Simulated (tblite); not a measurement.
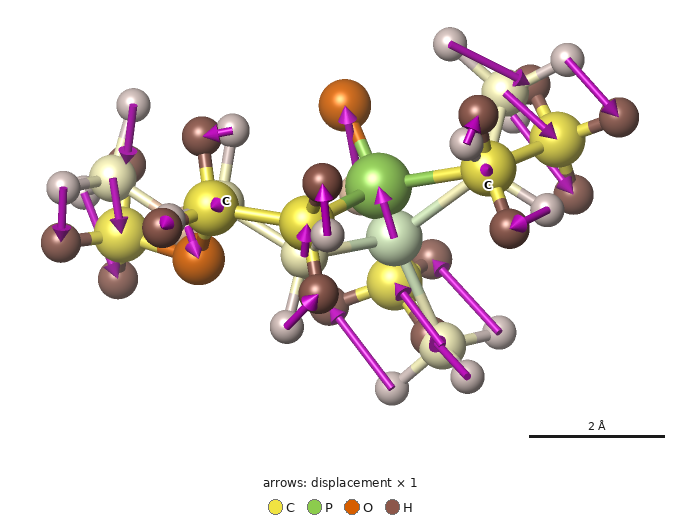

A relaxation of C6H15O2P. The starting structure is drawn faded, the final one solid; purple arrows show the displacements, at their true length. The two geometries are superimposed by the best rigid fit.

Style: ball-and-stick. Shown face on.

These are results of GFN2-xTB geometry optimisation, gas phase in tblite 0.8.0, not measurements. 

> What happened in the run?

The atom that moves furthest after the best rigid fit is an H atom (1.66 Å). By element the largest moves are H 1.66 Å, O 1.49 Å, C 1.32 Å, P 0.81 Å. Near-neighbour distances that change, for instance: C–P 1.804 → 1.854 Å, O–P 1.513 → 1.468 Å, C–H 1.129 → 1.088 Å, C–O 1.372 → 1.405 Å. Bond angles that change, for instance: C–P–C 112.5° → 102.6°, O–C–H 112.7° → 106.7°, P–C–C 112.0° → 106.0°. Among other motions, groups turn about C–P by about 55°, C–P by about 50°. Over 283 geometry steps the energy falls by 0.827 eV.

Timing: the GFN2-xTB geometry optimisation behind this (24 atoms in its input) took 2.6 s of wall time on one thread of Arm Neoverse V1, with a peak memory of 0.18 GiB. The host was shared with other jobs.
